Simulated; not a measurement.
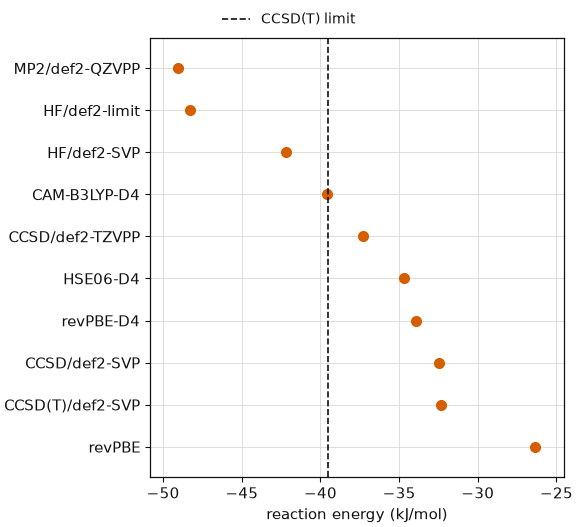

Electronic reaction energy of CH₇GaSi (C[SiH2][GaH2]) + BH₃S (BS) → CH₇BSSi (BS[SiH2]C) + GaH₃ ([GaH3]) (SMILES in brackets) at several levels (functionals in def2-TZVPP unless a basis is named), isolated molecules at PBE0-D4 triple-zeta geometries, minima by their frequencies, no zero-point or thermal terms. The line is frozen-core CCSD(T) at the basis limit (MP2 extrapolated from triple and quadruple zeta, plus CCSD(T) less MP2 in a smaller set). No dispersion term is added to revPBE. The distance of MP2/def2-QZVPP, HF/def2-SVP, CCSD/def2-TZVPP, CCSD/def2-SVP and CCSD(T)/def2-SVP to the limit includes basis error.

What range do the values span, the line included?

Answer. From −49.0 kJ/mol (MP2/def2-QZVPP) to −26.3 kJ/mol (revPBE).

Give the values.

Answer.
```
           level  kJ/mol  less CCSD(T) limit
  MP2/def2-QZVPP   −49.0                −9.5
   HF/def2-limit   −48.3                −8.8
     HF/def2-SVP   −42.2                −2.7
    CAM-B3LYP-D4   −39.6                 0.0
 CCSD/def2-TZVPP   −37.3                 2.2
        HSE06-D4   −34.7                 4.9
       revPBE-D4   −33.9                 5.6
   CCSD/def2-SVP   −32.5                 7.1
CCSD(T)/def2-SVP   −32.3                 7.2
          revPBE   −26.3                13.2
   CCSD(T) limit   −39.5                 0.0
```

Known limits of this run: no scalar relativity up to krypton; outer-core shells are correlated without core-valence functions, which makes the correlated values less sure; one conformer of each flexible molecule.
